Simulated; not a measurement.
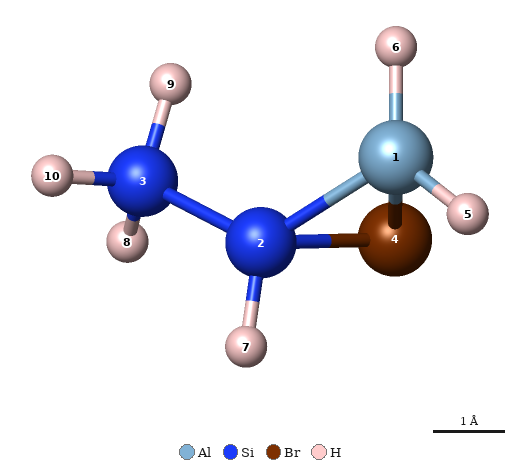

AlSi2H6Br, before the relaxation. A ball-and-stick model, seen at a tilt.

The start comes from PBE-D4/def2-SVP.

Method: RKS PBE0-D4/def2-TZVP.

Input
```yaml
crystal:
  periodic: [false, false, false]
  atoms:
    - {symbol: Al, position_ang: [-1.725037, 1.494411, 0.402250]}
    - {symbol: Si, position_ang: [0.130403, 0.398882, -0.726031]}
    - {symbol: Si, position_ang: [1.657540, -1.099090, 0.254405]}
    - {symbol: Br, position_ang: [-1.917281, -0.899756, -0.660632]}
    - {symbol: H, position_ang: [-2.638511, 2.467626, -0.469801]}
    - {symbol: H, position_ang: [-1.786117, 1.314785, 1.986087]}
    - {symbol: H, position_ang: [0.390443, 0.504403, -2.210031]}
    - {symbol: H, position_ang: [1.770363, -2.367697, -0.549763]}
    - {symbol: H, position_ang: [1.187935, -1.422107, 1.646689]}
    - {symbol: H, position_ang: [3.013362, -0.442657, 0.329727]}
basis:
  gaussian: {orbitals: def2-TZVP}
hamiltonian: {xc: pbe0, dispersion: d4}
relax: {f_tol: 0.005, max_steps: 150}
```

Run as
```bash
dft run in.yaml --threads 4 --pin off --events-out ev --progress --plain --max-ram 10444MiB
```

**Where does the relaxation end?**

The largest move after the best rigid fit is that of Si2, 0.043 Å. Largest moves by element: Si 0.043 Å, H 0.041 Å, Al 0.021 Å, Br 0.018 Å. Among the contacts that change: Si2–Br4 2.426 → 2.384 Å, Si2–H7 1.510 → 1.491 Å, Si3–H9 1.504 → 1.485 Å, Al1–Si2 2.432 → 2.413 Å. Over 7 accepted moves (8 points after the start) the energy falls by 0.57 kcal/mol. Largest force component: 0.32 eV/Å at the start, 0.0026 eV/Å at the end. The line search rejected the trial step at point 3 of the run, counted from 0. The run took 23 s on 4 threads of Intel Xeon Platinum 8488C, with other jobs on the host.

Step by step:

```tsv
step	E − E(0), kcal/mol	largest force component, eV/Å	note
0	0.00	0.3158	
1	-0.52	0.0852	
2	-0.55	0.0326	
3	-0.55	0.0418	rejected
4	-0.56	0.0159	
5	-0.57	0.0085	
6	-0.57	0.0083	
7	-0.57	0.0058	
8	-0.57	0.0026
```

Final geometry:

```xyz
10

Al   -1.7046    1.5008    0.4005
Si    0.1104    0.3636   -0.7116
Si    1.6565   -1.0998    0.2543
Br   -1.9182   -0.8873   -0.6731
H    -2.6009    2.4730   -0.4662
H    -1.8120    1.3028    1.9655
H     0.3776    0.4963   -2.1722
H     1.7768   -2.3527   -0.5367
H     1.2140   -1.4206    1.6352
H     2.9835   -0.4273    0.3071
```
